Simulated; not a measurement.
## CF/CF/CF (chair multilayer): converging the G0W0 gap

How do accuracy and time trade against each other in G0W0 on CF/CF/CF (chair multilayer)?

Main program and level: unnamed code; G0W0 on PBEsol, plane waves, PAW; PAW set soft_1.

## Step 1: Set-up

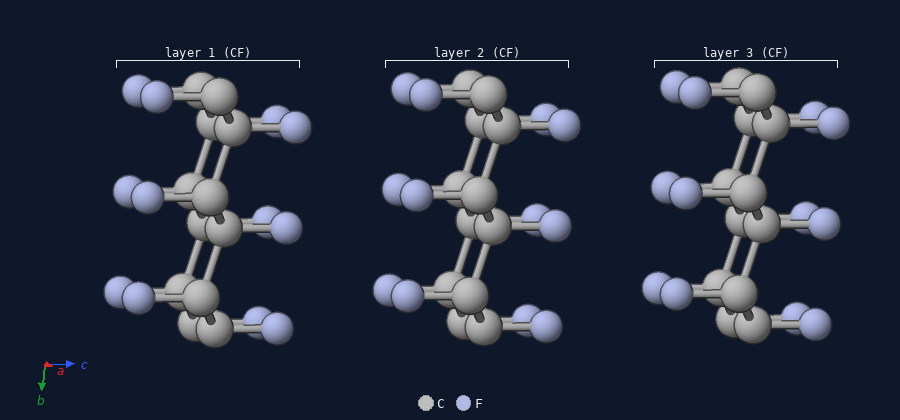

The starting structure, seen from the side, with the c axis across the page (carbon light grey, fluorine light blue). 2×3×1 cells are drawn.

The cell holds 12 atoms: 6 C and 6 F. Its edges and angles: a = 2.577 Å, b = 2.577 Å, c = 53.100 Å, α = 90.0°, β = 90.0°, γ = 120.0°. Regions: layer 1 (CF), 4 atoms (2 C and 2 F); layer 2 (CF), 4 atoms (2 C and 2 F); layer 3 (CF), 4 atoms (2 C and 2 F). Vacuum lies along c.

The structure was relaxed with PBEsol-D3(BJ). The runs that relaxed it are not among those shown. The Coulomb interaction is cut off across the vacuum.

## Step 2: 102 empty bands, screening to 28 eV

Now the one-shot GW correction: screening in the RPA, then the self-energy of the levels asked for. This step takes PAW set soft_1 files.

File input.yaml:

```yaml
crystal:
  lattice:
    - [2.5773547289, 0.0, 0.0]
    - [-1.2886773645, 2.2320546698, 0.0]
    - [0.0, 0.0, 53.1]
  atoms:
    - { symbol: C, position: [0.3333333333, 0.6666666667, 0.3942698938] }
    - { symbol: C, position: [0.6666666667, 0.3333333333, 0.3849806353] }
    - { symbol: F, position: [0.3333333333, 0.6666666667, 0.4199420461] }
    - { symbol: F, position: [0.6666666667, 0.3333333333, 0.3593025985] }
    - { symbol: C, position: [0.3333333333, 0.6666666667, 0.5046429822] }
    - { symbol: C, position: [0.6666666667, 0.3333333333, 0.4953570178] }
    - { symbol: F, position: [0.3333333333, 0.6666666667, 0.5303149179] }
    - { symbol: F, position: [0.6666666667, 0.3333333333, 0.4696850821] }
    - { symbol: C, position: [0.3333333333, 0.6666666667, 0.6150193647] }
    - { symbol: C, position: [0.6666666667, 0.3333333333, 0.6057301062] }
    - { symbol: F, position: [0.3333333333, 0.6666666667, 0.6406974015] }
    - { symbol: F, position: [0.6666666667, 0.3333333333, 0.5800579539] }
  periodic: [true, true, false]
kpoints:
  mp_grid: { grid: [6, 6, 1] }
hamiltonian:
  xc: pbesol
  pseudopotentials: { kind: paw, paw: { folder: soft_1 }, xc_functional: pbe }
scf:
  occupations: { method: fixed }
gw:
  n_empty_bands: 102
  ecut_chi: 28
  qp_bands: [v4, c4]
  qp_kpoints: band_edges
  screening: { model: contour_deformation }
```

Started as:

```sh
dft run input.yaml --threads 8 --pin off --max-ram 17510MiB --backend cpu --events-out ev --progress --plain --runs-dir out
```

Numbers of over 12 decimals in the logs are rounded to 6 here.

The program printed:

```text
Engine: dft, aarch64-unknown-linux-gnu
Pseudopotentials: kind: paw
Pseudopotential: C, paw, valence charge 4, recommended cutoff 420 eV (normal), soft_1/C.paw
Pseudopotential: F, paw, valence charge 7, recommended cutoff 420 eV (normal), soft_1/F.paw
Functional definition: PBEsol
  exchange = pbesol_x
  correlation = pbesol_c
Crystal: 12 atoms, lattice volume = 305.474 Å³
Basis set: ecut = 420 eV, 6099 PW (Γ)
Bands: 45, of which v1, the nominal top of the filled ones, is band 33 counted from 1 (32 counted from 0)
Symmetry: 12 space group operations
Space group: P-3m1 (ITA 164), of the structure as read, at distance tolerance 6.7e-5 Å
k-points: 7 of 36
Non-local potential: C, projectors of the file, l = 0: 2, l = 1: 2, l = 2: 1
Non-local potential: F, projectors of the file, l = 0: 2, l = 1: 2, l = 2: 1
PAW form: soft (Blöchl's): semilocal exchange-correlation on the pseudo side does not see the compensation charge
PAW frozen core: C, regenerated for the run's functional, and the local potential with it (the file was generated under x = pbe(κ = 0.804, μ = 0.219515), c = pbe(β = 0.066725))
PAW frozen core: F, regenerated for the run's functional, and the local potential with it (the file was generated under x = pbe(κ = 0.804, μ = 0.219515), c = pbe(β = 0.066725))
PAW one-centre angular grid: C, 110 points (default); XC on 64 Gauss nodes
PAW one-centre angular grid: F, 110 points (default); XC on 64 Gauss nodes
Initial density: superposition of atomic densities (neutral atoms: chi_scale 0, normalization atom)
Initial wavefunctions: pseudopotential atomic-orbital guess
Functional: x = pbesol(κ = 0.804, μ = 0.123457), c = pbesol(β = 0.046)
SCF iter   1: F=—  HF=-6279.004869 eV  |F-HF|=—  |Δ(HF+E_count)|=         —  Δρ=7.17e-2  dr2=6.80e0  ethr=3.10e-3  ⟨swp⟩=6.6  Hψ=1670  notcnv=0  defer=62
preconditioner: auto → Resta (q_TF=auto, 2.113 Å⁻¹)  ε∞=1.8  [insulator: Δε(μ)=3.505 eV  Ē_g=19.000 eV  n_scr=34 (ndim 8)  ℏωp=17.3 eV  f_vac=0.670  ε∞_Penn≈1.8  vacuum switching on, ρ_ref=2.6e-2 e/Å³]
SCF iter   2: F=—  HF=-6277.143256 eV  |F-HF|=—  |Δ(HF+E_count)|=    1.86e0  Δρ=3.31e-2  dr2=1.22e0  ethr=3.10e-3  ⟨swp⟩=2.1  Hψ=626  notcnv=0  defer=62
SCF iter   3: F=—  HF=-6276.898647 eV  |F-HF|=—  |Δ(HF+E_count)|=   2.45e-1  Δρ=1.32e-2  dr2=3.70e-1  ethr=1.86e-3  ⟨swp⟩=3.7  Hψ=687  notcnv=0  defer=60
SCF iter   4: F=—  HF=-6276.810687 eV  |F-HF|=—  |Δ(HF+E_count)|=   8.80e-2  Δρ=1.92e-3  dr2=4.42e-3  ethr=5.61e-4  ⟨swp⟩=2.6  Hψ=597  notcnv=0  defer=64
SCF iter   5: F=—  HF=-6276.811655 eV  |F-HF|=—  |Δ(HF+E_count)|=   9.68e-4  Δρ=2.49e-4  dr2=7.02e-5  ethr=6.70e-6  ⟨swp⟩=3.6  Hψ=760  notcnv=0  defer=70
SCF iter   6: F=—  HF=-6276.811702 eV  |F-HF|=—  |Δ(HF+E_count)|=   4.67e-5  Δρ=9.48e-5  dr2=2.36e-5  ethr=1.06e-7  ⟨swp⟩=2.9  Hψ=677  notcnv=0  defer=70
SCF iter   7: F=—  HF=-6276.811704 eV  |F-HF|=—  |Δ(HF+E_count)|=   1.64e-6  Δρ=6.83e-5  dr2=1.59e-5  ethr=3.57e-8  ⟨swp⟩=3.4  Hψ=635  notcnv=0  defer=70
SCF iter   8: F=—  HF=-6276.811701 eV  |F-HF|=—  |Δ(HF+E_count)|=   2.73e-6  Δρ=2.99e-5  dr2=2.26e-6  ethr=2.41e-8  ⟨swp⟩=2.0  Hψ=365  notcnv=0  defer=70
SCF iter   9: F=-6276.811701 eV  HF=-6276.811701 eV  |F-HF|=7.27e-9  |Δ(HF+E_count)|=   2.50e-7  Δρ=4.51e-6  dr2=4.57e-8  ethr=1.52e-10  ⟨swp⟩=19.6  Hψ=2430  notcnv=0
SCF 1 converged in 9 iterations: F = -6276.811701 eV  dr2 = 4.57e-8
  greatest PAW one-centre occupation: 0.933 electrons in one spin orbital (limit 2), on the F atom at site 7 (counted from 0), in its partial waves of l = 0
NSCF: frozen V_eff on 7 k-points
G₀W₀ screening: q 1/7
[... further progress lines ...]
SCF converged after 9 iterations
Free energy (F): -6276.811701 eV
Harris-Foulkes:  -6276.811701 eV  (|F-HF|=7.27e-9)
Internal energy: -6276.811701 eV  (E = F + TS)
E sigma→0 (E₀):  -6276.811701 eV
Fermi energy:    -7.567835 eV
--- Per-component energies (eV) ---
  E_band       = -1149.090062
  E_kinetic    = 1708.162657
  E_local      = -520824.913195  (includes V_loc(G=0)·N_el)
  E_nonlocal   = 662.755417
  E_hartree    = 259356.976497
  E_xc         = -731.827119
  E_vxc        = -929.497054  (∫ρ·V_xc dr)
  E_paw        = -1762.458075  (= ΣΔE_a)
  E_vpaw       = -479.488319  (= ΣTr[D̂ρ^β])
  E_aug_tail   = 0.004150  (compensation charges beyond the density's cutoff)
  E_ewald      = 255314.106708
  E_core_change = 0.381259  (= ΣΔE_core)
  E_smearing   = -0.000000  (= −TS)
  E_closure    = -0.000000  (closes the sum)
  Σ components = -6276.811701   (vs F -6276.811701, Δ=0.00e0)
--- Band table (eV; the first three rows and the last of 7) ---
  k-point 0: bands = [... 29 lower, -7.5720, -7.5720, -7.5678, -7.5678, -4.6646, -4.4739, -4.2568, -0.1874 (-0.2013°?), ... 8 higher]
  k-point 1: bands = [... 29 lower, -9.0444, -8.1383, -8.1270, -8.1183, -3.5521, -3.3910, -3.2050, 0.0105 (0.0105°), ... 8 higher]
  k-point 2: bands = [... 29 lower, -11.0084, -8.8336, -8.8144, -8.7981, -2.5438, -2.4888, -2.4321, 0.6248, ... 8 higher]
  k-point 6: bands = [... 29 lower, -11.3275, -10.7846, -10.7253, -10.6710, 1.3715, 1.3715, 1.4158, 1.4158, ... 8 higher]
  ° read free of the cell's end (the report's vacuum.weakly_bound_levels)
  °? not known for the slab's own: over its row's bound_up_to_ev there, or no deeper under its free states than its continued_xc_part_ev in size
--- G₀W₀: contour deformation, 5 samples at zero and on the imaginary axis and 2 off it, 36 q-points, 102 empty bands' worth ---
  eigenvalues of the whole cell's RPA ε∞ on this k-mesh (on a slab, of 1 + 4πα/V) = 1.1920, 1.7326, 1.7326; static W/v taken at q = 0 is 0.631001
  gw.qp_kpoints: band_edges: 5 of 7 stored k-points solved, in 1 pass; an edge of the gap read off the rows below is read off those points alone
    valence top: of the k-points left out ik 4 came nearest to being solved in a further pass, in band 32 (counted from 1, as in the quasiparticle table): it holds the edge there only if its correction is more favourable than any solved in that band by at least 1.598 eV; those differ by 1.415 eV
    conduction bottom: of the k-points left out ik 4 came nearest to being solved in a further pass, in band 37 (counted from 1, as in the quasiparticle table): it holds the edge there only if its correction is more favourable than any solved in that band by at least 3.831 eV; those differ by 3.150 eV
  `?` marks the rows in doubt; gw_qp.tsv's column doubts and the gw_qp event give each row's grounds
    ik  band        ε_KS         Σx   Σc(E_QP)       V_xc       Z   E_QP_lin       E_QP  E_QP is
     0    30     -7.5720   -25.5974     3.2387   -21.0324  0.8474    -8.9139    -8.8983  root
     0    31     -7.5720   -25.5974     3.2387   -21.0324  0.8474    -8.9139    -8.8983  root
     0    32     -7.5678   -25.6172     3.2668   -21.0489  0.8473    -8.8841    -8.8693  root
     0    33     -7.5678   -25.6172     3.2668   -21.0489  0.8473    -8.8841    -8.8693  root
     0    34     -4.6646   -11.0503    -3.3871   -16.7136  0.8584    -2.3365    -2.3883  root
     0    35     -4.4739   -11.3165    -3.3708   -17.0617  0.8573    -2.0375    -2.0995  root
     0    36     -4.2568   -11.7465    -3.4583   -17.6290  0.8547    -1.7632    -1.8327  root
     0    37     -0.1874    -0.6892    -0.8791    -1.7438  0.9552    -0.0118    -0.0119  root
     1    30     -9.0444   -27.8252     3.9430   -21.8709  0.8372   -11.1051   -11.0557  root
     1    31     -8.1383   -26.8623     3.5948   -21.6266  0.8434    -9.8056    -9.7791  root
     1    32     -8.1270   -26.9007     3.5568   -21.6595  0.8436    -9.8400    -9.8113  root
     1    33     -8.1183   -26.9367     3.5902   -21.6908  0.8435    -9.8011    -9.7740  root
     1    34     -3.5521   -11.4701    -3.4950   -17.3838  0.8544    -1.0618    -1.1334  root
     1    35     -3.3910   -11.6272    -3.4903   -17.6248  0.8534    -0.7968    -0.8838  root
     1    36     -3.2050   -11.9363    -3.5853   -18.0704  0.8512    -0.5579    -0.6563  root
     1    37      0.0105    -9.4111    -3.6356   -15.6592  0.8530     2.7247     2.6230  root ?
     2    30    -11.0084   -29.2968     4.7893   -21.8980  0.8219   -13.7482   -13.6179  root ?
     2    31     -8.8336   -28.4838     4.0444   -22.3611  0.8383   -10.9648   -10.9120  root
     2    32     -8.8144   -28.5397     4.0086   -22.4109  0.8385   -10.9911   -10.9346  root
     2    33     -8.7981   -28.5917     4.0438   -22.4586  0.8385   -10.9409   -10.8875  root
     2    34     -2.5438   -10.3585    -3.6773   -16.5450  0.8522     0.0503    -0.0345  root
     2    35     -2.4888   -10.3783    -3.6574   -16.5882  0.8520     0.1578     0.0636  root
     2    36     -2.4321   -10.4139    -3.7021   -16.6523  0.8514     0.1958     0.1041  root
     2    37      0.6248   -11.3591    -4.1940   -18.2277  0.8411     3.4233     3.2994  root ?
     3    30    -11.2662   -32.5282     5.3295   -24.0081  0.8161   -14.5800   -14.4568  root ?
     3    31     -9.0865   -28.9748     4.2003   -22.5580  0.8365   -11.3674   -11.3030  root
     3    32     -9.0640   -29.0358     4.1647   -22.6140  0.8367   -11.3898   -11.3211  root
     3    33     -9.0447   -29.0927     4.1996   -22.6676  0.8367   -11.3349   -11.2701  root
     3    34     -2.2454    -8.8775    -3.7663   -15.1018  0.8535     0.2914     0.2126  root
     3    35     -2.2254    -8.8846    -3.7361   -15.1140  0.8536     0.3532     0.2680  root
     3    36     -2.2075    -8.8978    -3.7671   -15.1326  0.8533     0.3412     0.2602  root
     3    37      1.1960   -10.9724    -4.3997   -18.1728  0.8379     4.1690     3.9967  root ?
     6    30    -11.3275   -30.6561     5.0318   -22.8504  0.8205   -14.2799   -14.1012  root ?
     6    31    -10.7846   -29.4548     4.8129   -21.9580  0.8233   -13.6195   -13.4685  root ?
     6    32    -10.7253   -29.6072     4.7845   -22.1064  0.8237   -13.6015   -13.4415  root ?
     6    33    -10.6710   -29.7513     4.8135   -22.2490  0.8241   -13.5058   -13.3598  root ?
     6    34      1.3715   -11.7961    -4.6311   -19.6962  0.8290     4.7361     4.6404  root
     6    35      1.3715   -11.7961    -4.6311   -19.6962  0.8290     4.7361     4.6404  root
     6    36      1.4158   -11.9089    -4.5997   -19.8340  0.8286     4.8343     4.7412  root
     6    37      1.4158   -11.9089    -4.5997   -19.8340  0.8286     4.8343     4.7412  root
```

Wall time 21 s (8 threads of Arm Neoverse V1, shared host); peak memory 1.1 GiB.

In the SCF lines HF is the Harris–Foulkes energy and dr2 the Hartree energy of the density residual, in eV; the loop may stop once dr2 is under the threshold and the program's other checks hold. Hψ counts applications of the Hamiltonian.

This step gave:

| Property | Result |
| --- | --- |
| bands summed | 135 |
| plane waves in the screening matrix | 45 |
| q-points in the mesh | 36 |
| G0W0 gap on the mesh | 6.481 eV |
| k of the valence top | 0, 0, 0 |
| k of the conduction bottom | 0, 0, 0 |
| starting gap on the mesh | 2.903 eV |
| Z at the valence top | 0.8473 |
| Z at the conduction bottom | 0.8584 |
| least direct G0W0 gap on the computed points | 6.481 eV |

The gap on the mesh goes from 2.90 eV to 6.48 eV, a correction of +3.58 eV. Between the two edge states, bare exchange in place of the xc potential would open the gap by 10.23 eV, and correlation takes back 6.65 eV.

## Step 3: 245 empty bands, screening to 50 eV

Another rung: the empty bands reach about as high as the screening cutoff, so the two stay in balance.

input.yaml, as its differences from that of step 2:

```diff
@@ -26,5 +26,6 @@
   occupations: { method: fixed }
+  convergence: { dr2_threshold: 1.0e-10 }
 gw:
-  n_empty_bands: 102
-  ecut_chi: 28
+  n_empty_bands: 245
+  ecut_chi: 50.0
   qp_bands: [v4, c4]
```

The program printed:

```text
[...]
Crystal: 12 atoms, lattice volume = 305.474 Å³
Basis set: ecut = 420 eV, 6099 PW (Γ)
Bands: 45, of which v1, the nominal top of the filled ones, is band 33 counted from 1 (32 counted from 0)
[... 1 set-up line as in the run before ...]
[...]
k-points: 7 of 36
[...]
SCF iter   1: F=—  HF=-6279.004869 eV  |F-HF|=—  |Δ(HF+E_count)|=         —  Δρ=7.17e-2  dr2=6.80e0  ethr=3.10e-3  ⟨swp⟩=6.6  Hψ=1670  notcnv=0  defer=62
[...]
SCF iter  12: F=-6276.811701 eV  HF=-6276.811701 eV  |F-HF|=2.62e-10  |Δ(HF+E_count)|=  1.24e-10  Δρ=1.11e-7  dr2=1.88e-11  ethr=1.00e-12  ⟨swp⟩=20.7  Hψ=2028  notcnv=0
SCF 1 converged in 12 iterations: F = -6276.811701 eV  dr2 = 1.88e-11
[...]
NSCF: frozen V_eff on 7 k-points
G₀W₀ screening: q 1/7
[... further progress lines ...]
SCF converged after 12 iterations
Free energy (F): -6276.811701 eV
[...]
Internal energy: -6276.811701 eV  (E = F + TS)
E sigma→0 (E₀):  -6276.811701 eV
Fermi energy:    -7.567612 eV
[...]
--- Band table (eV; the first three rows and the last of 7) ---
  k-point 0: bands = [... 29 lower, -7.5718, -7.5718, -7.5676, -7.5676, -4.6643, -4.4737, -4.2565, -0.1874 (-0.2014°?), ... 8 higher]
  k-point 1: bands = [... 29 lower, -9.0441, -8.1380, -8.1269, -8.1181, -3.5518, -3.3909, -3.2048, 0.0107 (0.0107°), ... 8 higher]
  k-point 2: bands = [... 29 lower, -11.0082, -8.8334, -8.8142, -8.7979, -2.5435, -2.4886, -2.4319, 0.6251, ... 8 higher]
  k-point 6: bands = [... 29 lower, -11.3272, -10.7844, -10.7252, -10.6708, 1.3717, 1.3717, 1.4159, 1.4159, ... 8 higher]
  ° read free of the cell's end (the report's vacuum.weakly_bound_levels)
[...]
bands read: the sum over 278 bands ends inside a degenerate multiplet in 1 slot, whose members it reads at an even weight; the widest, k=0: bands 278 to 279 (counted from 1) at 1/2 each
[...]
0    30     -7.5718   -25.5973     3.3799   -21.0323  0.8335    -8.7690    -8.7569  root
     0    31     -7.5718   -25.5973     3.3799   -21.0323  0.8335    -8.7690    -8.7569  root
     0    32     -7.5676   -25.6173     3.4100   -21.0490  0.8334    -8.7373    -8.7259  root
     0    33     -7.5676   -25.6173     3.4100   -21.0490  0.8334    -8.7373    -8.7259  root
     0    34     -4.6643   -11.0502    -3.6203   -16.7136  0.8519    -2.5822    -2.6213  root
     0    35     -4.4737   -11.3165    -3.5996   -17.0617  0.8503    -2.2809    -2.3281  root
     0    36     -4.2565   -11.7466    -3.6827   -17.6290  0.8471    -2.0041    -2.0568  root
     0    37     -0.1874    -0.6892    -0.8914    -1.7439  0.9560    -0.0241    -0.0242  root
[...]
3    30    -11.2660   -32.5282     6.0119   -24.0081  0.7986   -13.8892   -13.7741  root ?
[...]
6    30    -11.3272   -30.6561     5.4845   -22.8505  0.8041   -13.7345   -13.6484  root
     6    31    -10.7844   -29.4548     5.2264   -21.9580  0.8082   -13.1353   -13.0547  root
     6    32    -10.7252   -29.6072     5.1985   -22.1064  0.8084   -13.1114   -13.0275  root
     6    33    -10.6708   -29.7513     5.2411   -22.2490  0.8086   -13.0101   -12.9319  root
     6    34      1.3717   -11.7961    -5.1285   -19.6962  0.8184     4.3178     4.1432  root ?
     6    35      1.3717   -11.7961    -5.1285   -19.6962  0.8184     4.3178     4.1432  root ?
     6    36      1.4159   -11.9089    -5.1246   -19.8340  0.8174     4.4158     4.2163  root ?
     6    37      1.4159   -11.9089    -5.1246   -19.8340  0.8174     4.4158     4.2163  root ?
```

It took 44 s on 8 threads; peak memory 2.3 GiB; 5.3 min of CPU time.

Numbers from this step:

```
bands summed                                 : 278
plane waves in the screening matrix          : 295
q-points in the mesh                         : 36
G0W0 gap on the mesh                         : 6.105 eV
k of the valence top                         : 0, 0, 0
k of the conduction bottom                   : 0, 0, 0
starting gap on the mesh                     : 2.903 eV
Z at the valence top                         : 0.8334
Z at the conduction bottom                   : 0.8519
least direct G0W0 gap on the computed points : 6.105 eV
```

Against the run with 6×6×1 mesh, 102 empty bands, screening to 28 eV, PAW set soft_1 files, the gap moves by −0.38 eV.

## Step 4: Convergence and cost

Times are wall times on 8 threads of Arm Neoverse V1, shared host, good to a factor of about two.

```tsv
mesh	files	frequency	bands summed	cutoff (eV)	start (eV)	G0W0 (eV)	time	host memory (GiB)
6×6×1	PAW set soft_1	contour deformation	135	28	2.903	6.481	21 s	1.1
6×6×1	PAW set soft_1	contour deformation	278	50	2.903	6.105	44 s	2.3
```

The parts of the quasiparticle energy at the two band edges (eV; QP = start + Σx + Σc − Vxc):

```tsv
run	edge	start	Σx	Σc	Vxc	Z	QP
135 bands	valence top	-7.57	-25.62	3.27	-21.05	0.85	-8.87
135 bands	conduction bottom	-4.66	-11.05	-3.39	-16.71	0.86	-2.39
278 bands	valence top	-7.57	-25.62	3.41	-21.05	0.83	-8.73
278 bands	conduction bottom	-4.66	-11.05	-3.62	-16.71	0.85	-2.62
```

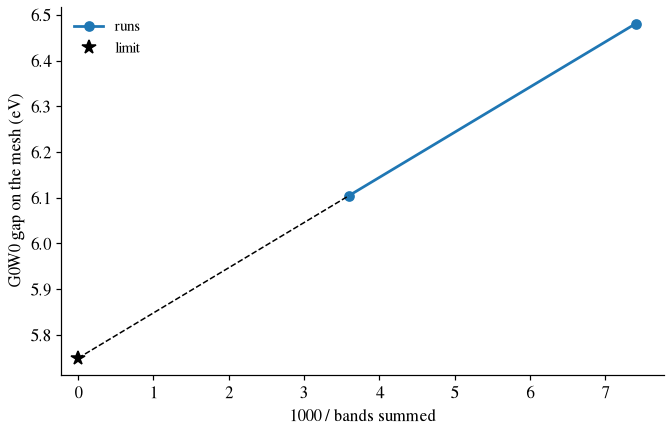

The gap against one over the number of bands; the dashed line carries the two highest rungs to the limit.

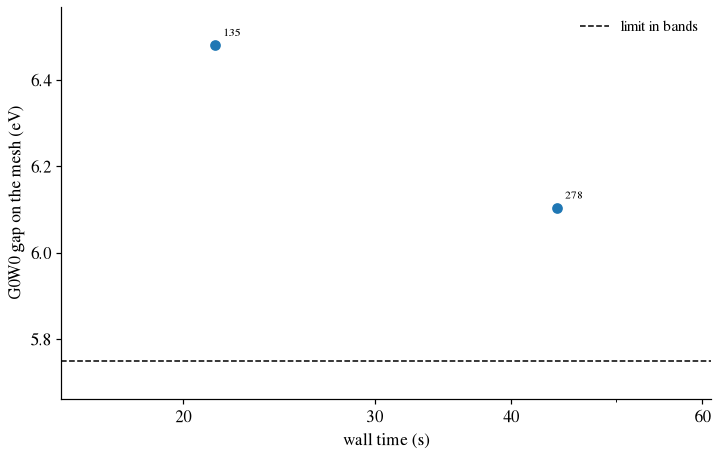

Result against wall time.

## Step 5: Summary of results

| Item | Value |
| --- | --- |
| 135 bands, 28 eV | 6.481 eV |
| 278 bands, 50 eV | 6.105 eV |
| estimated limit in bands and cutoff | 5.75 eV |
| mesh and start | 6×6×1, PBEsol |

What this shows: A line in one over the bands through the two rungs gives 5.75 eV, −0.36 eV from the top rung; with two points alone it is an unchecked estimate. The rungs stand 0.73 eV (135 bands) and 0.36 eV (278 bands) from it. From 135 to 278 bands the gap moves by −0.38 eV while the time grows 2.1-fold. Σc changes by +0.14 eV at the valence top and −0.23 eV at the conduction bottom, so both edges matter. The mesh in the plane is coarse for a sheet; gap and any exciton binding can still move on denser ones.

[Paths, hosts, dates, memory and timing lines, banners, echoed tables and standing remarks are left out of the program output.]

[Logs are printed without paths, hosts, clocks, repeated set-up lines and the standing remarks that a program may print on its own settings, such as how far it seeks lower states.]

[Runs of the session that timed out or met a known fault of the program may be left out.]

[Cells called generated may have been cut or substituted from an entry of the Crystallography Open Database or the Materials Project.]

[Hosts, paths, dates, database ids (printed as entryN), source tags and the programs' standing remarks are cut or masked in the printed files.]
